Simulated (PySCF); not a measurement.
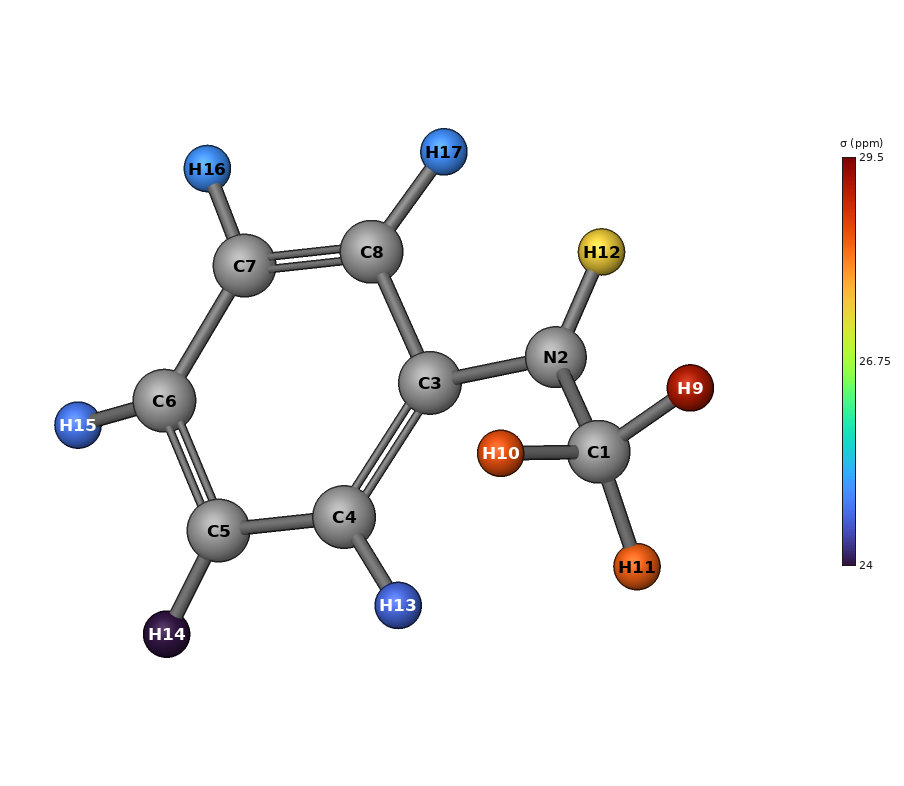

Atoms are coloured by their isotropic NMR shieldings (H only, the others grey). Geometry: a frame of a GFN2-xTB molecular-dynamics simulation, not a minimum. Properties computed with GIAO PBE0/pcSseg-1 NMR shielding, non-relativistic, gas phase (PySCF 2.14.0).

Question: Which H atom is the most shielded (lowest chemical shift)?

Answer: H9 (29.09 ppm).

Question: Which H atom is the least shielded (highest chemical shift)?

Answer: H14 (24.02 ppm).

Question: How wide is the range of H shifts?

Answer: 5.07 ppm.

List the isotropic NMR shieldings of the H atoms.

```json
{"atom": "H9", "σ (ppm)": "29.09"}
{"atom": "H10", "σ (ppm)": "28.48"}
{"atom": "H11", "σ (ppm)": "28.35"}
{"atom": "H12", "σ (ppm)": "27.46"}
{"atom": "H13", "σ (ppm)": "24.67"}
{"atom": "H14", "σ (ppm)": "24.02"}
{"atom": "H15", "σ (ppm)": "24.81"}
{"atom": "H16", "σ (ppm)": "25.04"}
{"atom": "H17", "σ (ppm)": "25.02"}
```

Time and hardware: the PBE0/pcSseg-1 NMR shielding run behind this (17 atoms in its input) needed 77 s of wall time on one thread (processor not recorded).
